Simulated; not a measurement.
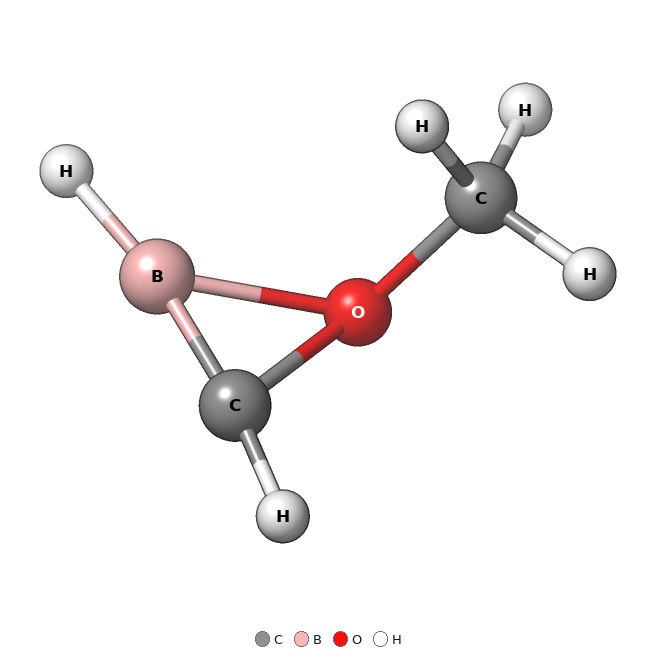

Rendered structure (ball-and-stick style).

Computed geometry: PBE0-D4/def2-TZVP optimisation. No frequency run is at hand to confirm it as a minimum.

Description:

It has 9 atoms: 2 carbon, 5 hydrogen, 1 boron and 1 oxygen (C₂H₅BO). The point group is C1. Coordination: 1 C tetrahedral; 1 C T-shaped; 1 B T-shaped; 1 O trigonal pyramidal.

The PBE0-D4/def2-TZVP run behind this (9 atoms in its input) took 32 s on 2 threads of Arm Neoverse V2. The host was shared, and the program was a development build.
